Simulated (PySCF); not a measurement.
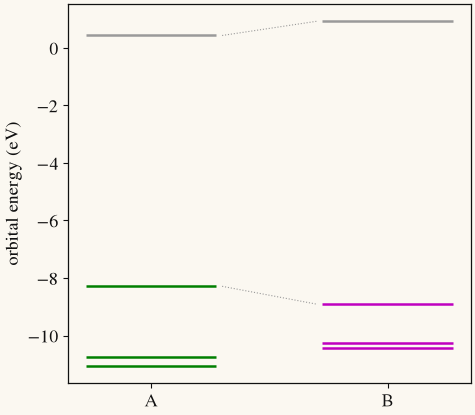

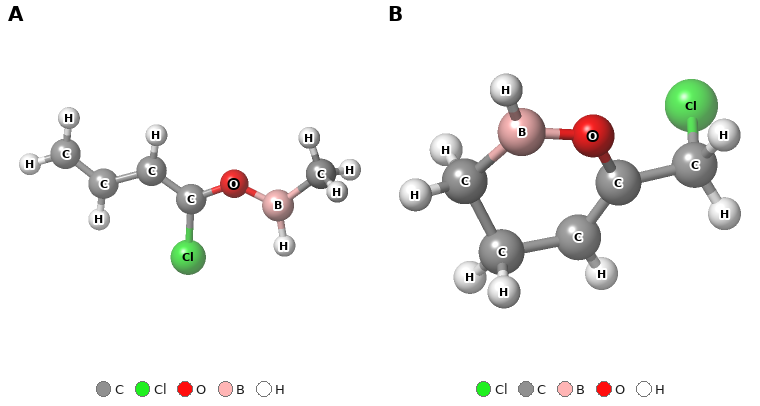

Related molecules: A is C₅H₈BClO, SMILES C=C/C=C(\Cl)OBC; B is C₅H₈BClO, SMILES ClCC1=CCCBO1. Frontier orbital energies, ωB97X-D/def2-SVPD in PySCF, at a GFN2-xTB geometry (no frequency check); drawn are at most three filled levels and, in grey, the LUMO with any level within 0.03 eV of it; dotted lines join the HOMOs and the LUMOs.

What does the change do to the frontier levels?

From A to B the HOMO falls by 0.62 eV and the LUMO rises by 0.49 eV, so the separation goes from 8.72 to 9.83 eV.

Limits of at least one run: empty levels above zero depend strongly on the basis; one conformer of a flexible molecule; the tight-binding geometry is rougher than a DFT one and adds to the error.

Time and hardware: of two timed runs behind this (TDDFT wB97X-D/def2-SVPD; inputs of 16 atoms), the shorter took 56 s of wall time and the longer 64 s, on one thread of Arm Neoverse V2. The hosts were shared, so the times are rough.
